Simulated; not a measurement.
## Run report: SiCl3O, geometry relaxation

SiCl3O, multiplicity 2, SMILES [O][Si](Cl)(Cl)Cl, computed with PBE0/def2-SVP, UKS.

The geometry comes from this level: PBE0-D4/def2-TZVP. Figures and captions count atoms from 1; the log counts them from 0 in places.

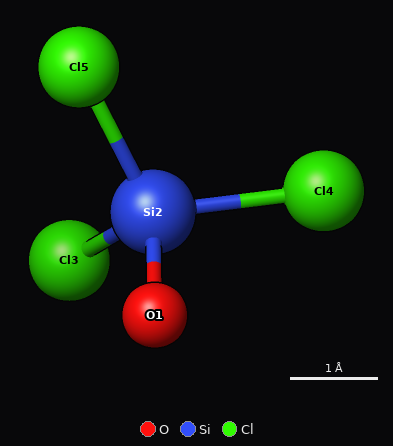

*The starting structure (ball-and-stick view, seen at a tilt; atoms are numbered from 1 in the order of the input).*

Bond lengths as drawn: Cl–Si 2.02 Å and O–Si 1.65 Å.

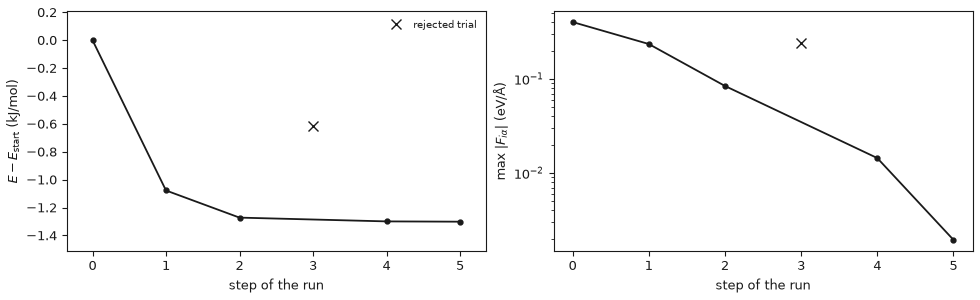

*Progress of the relaxation, step by step (the first geometry is step 0 here and step 1 in the log).*

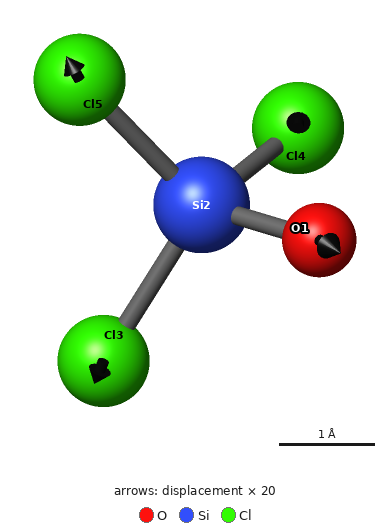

*The starting structure with the displacements as black arrows, magnified 20 times (ball-and-stick view, seen at a tilt). The two geometries are laid on each other by the best rigid fit.*

The largest move after the best rigid fit is that of O1, 0.021 Å. Largest moves by element: O 0.021 Å, Cl 0.016 Å, Si 0.001 Å. Among the contacts that change: O1–Si2 1.645 → 1.665 Å, Si2–Cl3 2.018 → 2.032 Å. After 5 geometry steps the energy has fallen by 1.30 kJ/mol. The largest force component goes from 0.4 to 0.0019 eV/Å. The line search rejected the trial step at point 3 (counted from 0) and went back. (Atoms are counted from 1 in the order of the input.)

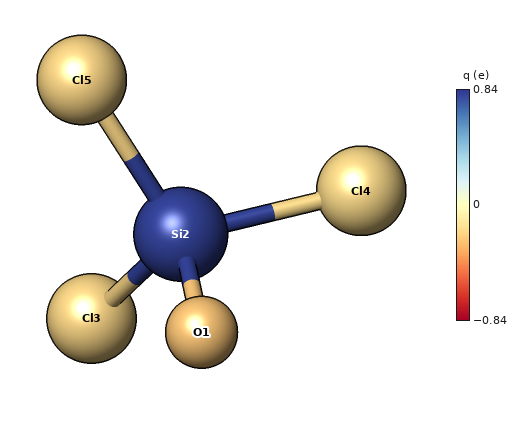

*Mulliken charges, as the colour of each atom (ball-and-stick view, seen at a tilt; atoms are numbered from 1 in the order of the input).*

By element: O −0.24, Si +0.80 and Cl −0.19 to −0.18 e.

The input that produced these results follows, with the program's output.

### Input file
```yaml
basis:
  gaussian: {orbitals: def2-SVP}
crystal:
  periodic: [false, false, false]
  atoms:
    - {symbol: O, position_ang: [0.815000, -1.070800, 1.039300]}
    - {symbol: Si, position_ang: [0.038600, -0.018800, 0.041000]}
    - {symbol: Cl, position_ang: [-1.536500, 0.855600, 0.950500]}
    - {symbol: Cl, position_ang: [-0.542800, -1.265500, -1.438700]}
    - {symbol: Cl, position_ang: [1.275600, 1.425900, -0.633600]}
magnetization: {spin_polarized: true, initial_magnetization: 1}
hamiltonian: {xc: {name: PBE0}}
relax: {}
```

Launch command:
```bash
dft run run.yaml --threads 1 --pin off --max-ram 3480MiB --events-out events.jsonl --progress --plain --runs-dir runs
```

### Log
```
The last accepted step is kept in runs//last_step.txt (removed where the run ends without a failure and the disk answers)
Functional definition: PBE0
  name "PBE0"
  parameter a = 0.25
  parameter kappa = 0.804
  parameter beta = 0.06672455060314922
  exchange = (1 - a)*pbe_x(kappa = kappa, mu = beta*pi^2/3) + a*exact_x
  correlation = pbe_c(beta = beta)
825 factors; integrals over basis functions are off by at most 2.8e-4 eV
mean field evaluation 1: about -47449.6601 eV, gradient 4.6e1 eV
mean field evaluation 2: about -47287.9357 eV, gradient 1.4e2 eV
mean field evaluation 4: about -47461.3383 eV, gradient 9.5e0 eV
mean field evaluation 8: about -47461.7861 eV, gradient 1.6e-1 eV
mean field evaluation 16: about -47461.7881 eV, gradient 1.5e-3 eV
mean field evaluation 32: about -47461.7881 eV, gradient 2.5e-7 eV
mean field -47461.78806844 eV, -1744.1885407597 hartree, gradient 2.6e-7 eV, S^2 0.753322; 2 other end points of the search recorded, 0 dependent functions left out
the calculation of the forces begins
reference -47461.78808670 eV, -1744.1885414308 hartree; 37, 36 occupied and 49, 50 virtual orbitals, 825 factors
relax step   1: F+E_penalty+E_count = -47461.78806844 eV  Δ(F+E_penalty+E_count) = +0.000e0 eV  max|allowed force component| = 4.036e-1 eV/Å  Δτ_max = 0.0000 Å  (115 SCF iters, accepted)
these checks for a lower state are left out or cut short: starts, cluster_reference, orbital_swaps, neighbouring_geometries, increment
825 factors; integrals over basis functions are off by at most 2.9e-4 eV
mean field -47461.79923606 eV, -1744.1889511621 hartree, gradient 7.8e-6 eV, S^2 0.753382; 0 other end points of the search recorded, 0 dependent functions left out
the calculation of the forces begins
reference -47461.79925439 eV, -1744.1889518359 hartree; 37, 36 occupied and 49, 50 virtual orbitals, 825 factors
relax step   2: F+E_penalty+E_count = -47461.79923606 eV  Δ(F+E_penalty+E_count) = -1.117e-2 eV  max|allowed force component| = 2.357e-1 eV/Å  Δτ_max = 0.0195 Å  (48 SCF iters, accepted)
these checks for a lower state are left out or cut short: starts, cluster_reference, orbital_swaps, neighbouring_geometries, increment
825 factors; integrals over basis functions are off by at most 2.9e-4 eV
mean field -47461.80125233 eV, -1744.1890252588 hartree, gradient 5.8e-6 eV, S^2 0.753338; 0 other end points of the search recorded, 0 dependent functions left out
the calculation of the forces begins
reference -47461.80127065 eV, -1744.1890259320 hartree; 37, 36 occupied and 49, 50 virtual orbitals, 825 factors
relax step   3: F+E_penalty+E_count = -47461.80125233 eV  Δ(F+E_penalty+E_count) = -2.016e-3 eV  max|allowed force component| = 8.441e-2 eV/Å  Δτ_max = 0.0070 Å  (51 SCF iters, accepted)
these checks for a lower state are left out or cut short: starts, cluster_reference, orbital_swaps, neighbouring_geometries, increment
825 factors; integrals over basis functions are off by at most 2.9e-4 eV
mean field evaluation 64: about -47461.7944 eV, gradient 9.9e-6 eV
mean field -47461.79441646 eV, -1744.1887740451 hartree, gradient 1.0e-7 eV, S^2 0.753188; 0 other end points of the search recorded, 0 dependent functions left out
the calculation of the forces begins
reference -47461.79443475 eV, -1744.1887747174 hartree; 37, 36 occupied and 49, 50 virtual orbitals, 825 factors
relax step   4: F+E_penalty+E_count = -47461.79441646 eV  Δ(F+E_penalty+E_count) = +6.836e-3 eV  max|allowed force component| = 2.442e-1 eV/Å  Δτ_max = 0.0503 Å  (90 SCF iters, rejected (line search))
these checks for a lower state are left out or cut short: starts, cluster_reference, orbital_swaps, neighbouring_geometries, increment
825 factors; integrals over basis functions are off by at most 2.9e-4 eV
mean field -47461.80153310 eV, -1744.1890355767 hartree, gradient 5.2e-6 eV, S^2 0.753304; 0 other end points of the search recorded, 0 dependent functions left out
the calculation of the forces begins
reference -47461.80155141 eV, -1744.1890362498 hartree; 37, 36 occupied and 49, 50 virtual orbitals, 825 factors
relax step   5: F+E_penalty+E_count = -47461.80153310 eV  Δ(F+E_penalty+E_count) = -2.808e-4 eV  max|allowed force component| = 1.443e-2 eV/Å  Δτ_max = 0.0054 Å  (50 SCF iters, accepted)
these checks for a lower state are left out or cut short: starts, cluster_reference, orbital_swaps, neighbouring_geometries, increment
825 factors; integrals over basis functions are off by at most 2.9e-4 eV
mean field -47461.80155373 eV, -1744.1890363350 hartree, gradient 3.4e-7 eV, S^2 0.753302; 0 other end points of the search recorded, 0 dependent functions left out
the calculation of the forces begins
reference -47461.80157204 eV, -1744.1890370081 hartree; 37, 36 occupied and 49, 50 virtual orbitals, 825 factors
relax step   6: F+E_penalty+E_count = -47461.80155373 eV  Δ(F+E_penalty+E_count) = -2.063e-5 eV  max|allowed force component| = 1.949e-3 eV/Å  Δτ_max = 0.0019 Å  (86 SCF iters, accepted)
825 factors; integrals over basis functions are off by at most 2.9e-4 eV
mean field evaluation 96: about -47285.6313 eV, gradient 1.4e2 eV
mean field evaluation 128: about -47461.7450 eV, gradient 2.3e-1 eV
mean field -47461.80155373 eV, -1744.1890363350 hartree, gradient 3.4e-7 eV, S^2 0.753302; 3 other end points of the search recorded, 0 dependent functions left out
the calculation of the forces begins
reference -47461.80157204 eV, -1744.1890370081 hartree; 37, 36 occupied and 49, 50 virtual orbitals, 825 factors
Total energy: -47461.80157204 eV, -1744.1890370081 hartree
Atom 0 at     0.825439    -1.079368     1.055477 Å, force    -0.000893     0.000069    -0.001531 eV/Å
Atom 1 at     0.038867    -0.018790     0.041496 Å, force     0.000918    -0.001622     0.001025 eV/Å
Atom 2 at    -1.549813     0.858902     0.955827 Å, force    -0.001308    -0.000259    -0.000193 eV/Å
Atom 3 at    -0.549677    -1.268259    -1.452533 Å, force     0.000771     0.001714     0.001949 eV/Å
Atom 4 at     1.285083     1.433915    -0.641766 Å, force     0.000512     0.000099    -0.001250 eV/Å
Dipole moment:    -0.079840     0.114186    -0.100572 e Å
```

### Trajectory as extended XYZ (Å, eV, eV/Å), 6 frames, from step=1 to step=6
```
5
Properties=species:S:1:pos:R:3:forces:R:3 step=1 energy=-47461.78807
O     0.8150   -1.0708    1.0393    0.2946  -0.4036   0.3781
Si    0.0386   -0.0188    0.0410   -0.1229   0.2239  -0.1349
Cl   -1.5365    0.8556    0.9505   -0.2789   0.1416   0.1464
Cl   -0.5428   -1.2655   -1.4387   -0.1041  -0.2038  -0.2589
Cl    1.2756    1.4259   -0.6336    0.2113   0.2419  -0.1306
5
Properties=species:S:1:pos:R:3:forces:R:3 step=2 energy=-47461.79924
O     0.8204   -1.0785    1.0464    0.1520  -0.1981   0.1991
Si    0.0411   -0.0177    0.0460   -0.1792   0.2300  -0.2357
Cl   -1.5539    0.8589    0.9586    0.0695  -0.0231  -0.0372
Cl   -0.5472   -1.2719   -1.4492    0.0146   0.0397   0.0402
Cl    1.2894    1.4356   -0.6434   -0.0569  -0.0484   0.0337
5
Properties=species:S:1:pos:R:3:forces:R:3 step=3 energy=-47461.80125
O     0.8237   -1.0820    1.0513    0.0492  -0.0592   0.0662
Si    0.0402   -0.0194    0.0436   -0.0622   0.0730  -0.0844
Cl   -1.5488    0.8623    0.9550    0.0062  -0.0151  -0.0006
Cl   -0.5481   -1.2712   -1.4507    0.0059   0.0176   0.0166
Cl    1.2830    1.4366   -0.6407    0.0009  -0.0162   0.0022
5
Properties=species:S:1:pos:R:3:forces:R:3 step=4 energy=-47461.79442 accepted=F
O     0.8371   -1.0492    1.0870    0.0703  -0.2176   0.0463
Si    0.0417   -0.0351    0.0407   -0.1349   0.2442  -0.1513
Cl   -1.5507    0.8394    0.9545    0.0054   0.0165   0.0056
Cl   -0.5685   -1.2443   -1.4773    0.0620  -0.0578   0.0892
Cl    1.2902    1.4156   -0.6465   -0.0029   0.0147   0.0102
5
Properties=species:S:1:pos:R:3:forces:R:3 step=5 energy=-47461.80153
O     0.8254   -1.0793    1.0554   -0.0021   0.0046  -0.0019
Si    0.0390   -0.0178    0.0421    0.0049  -0.0144   0.0034
Cl   -1.5510    0.8575    0.9558   -0.0004   0.0080   0.0027
Cl   -0.5495   -1.2668   -1.4518   -0.0024  -0.0064  -0.0065
Cl    1.2861    1.4329   -0.6430    0.0000   0.0082   0.0024
5
Properties=species:S:1:pos:R:3:forces:R:3 step=6 energy=-47461.80155
O     0.8254   -1.0794    1.0555   -0.0009   0.0001  -0.0015
Si    0.0389   -0.0188    0.0415    0.0009  -0.0016   0.0010
Cl   -1.5498    0.8589    0.9558   -0.0013  -0.0003  -0.0002
Cl   -0.5497   -1.2683   -1.4525    0.0008   0.0017   0.0019
Cl    1.2851    1.4339   -0.6418    0.0005   0.0001  -0.0013
```

### Summary

- outcome: converged
- total energy: −1744.189037 hartree
- basis functions: 86
- largest force: 0.003 eV/Å
- ⟨S²⟩: 0.753
- SCF solution under orbital rotations: stable
- dipole moment: 0.83 D
- hardware: 1 thread of Arm Neoverse V1, 24 GiB of memory available, shared host
- wall time: 88 s
- peak memory: 0.31 GiB
